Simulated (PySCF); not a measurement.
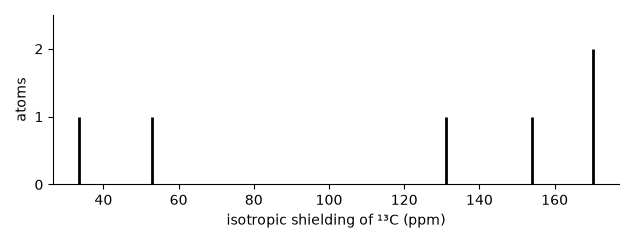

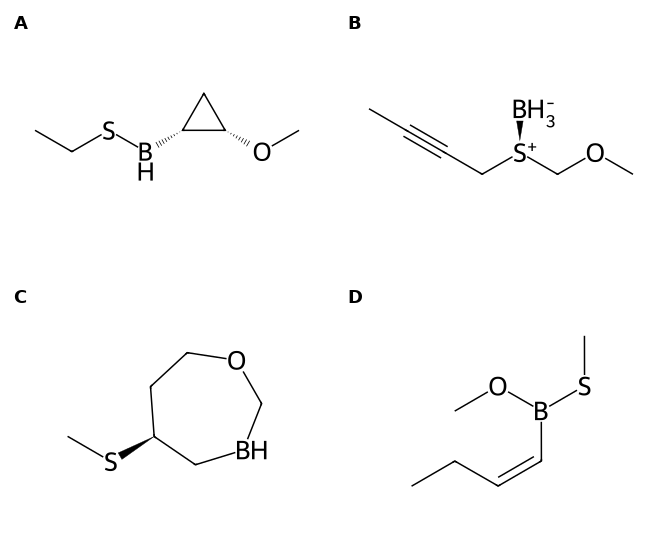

The sticks are computed shieldings of one of the molecules, for one fixed geometry (GFN2-xTB) with near-equal lines merged to their mean. Low shielding means a high chemical shift. Method: GIAO PBE0/pcSseg-1 NMR shielding, non-relativistic, gas phase (PySCF 2.14.0).

Match the spectrum to a structure.

D, `CC/C=C\B(OC)SC`. Its 6 C atoms give lines at 33.5, 52.8, 131.2, 153.9, 170.2 (2 atoms) ppm.

The geometry is semi-empirical. Around B such bond lengths and angles can be off by a tenth of an ångström or more and by several degrees, and values that hang on the shape move with them.

Timing: 4 timed runs behind this (PBE0/pcSseg-1 NMR shielding; inputs of 22 atoms) needed 2.2 to 2.9 min of wall time each, on one thread of Intel Xeon at 2.5 GHz. The hosts were shared, so the times are rough.
